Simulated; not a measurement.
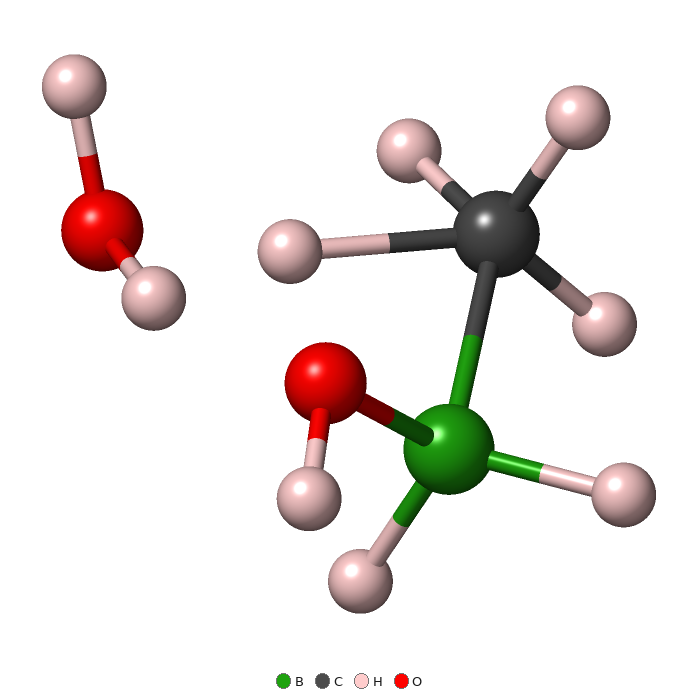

Sticks follow a distance rule. Harmonic vibrations computed with RKS PBE0-D4/def2-TZVP at a stationary point of the same level.

**Is this a minimum or a saddle point?**

A first-order saddle point: one imaginary frequency, 1176i cm⁻¹.

**How many vibrational modes are there, and where do they lie?**

33 modes: 1176i, 134, 268, 330, 363, 442, 495, 539, 596, 664, 707, 791, 889, 936, 976, 1028, 1144, 1188, 1207, 1302, 1396, 1429, 1463, 1609, 1654, 2426, 2480, 2517, 2988, 3111, 3178, 3872, 3911 cm⁻¹.

Timing: the PBE0-D4/def2-TZVP vibrational analysis behind this (13 atoms in its input) took 74 s of wall time on 4 threads (processor not recorded). The program was a development build.
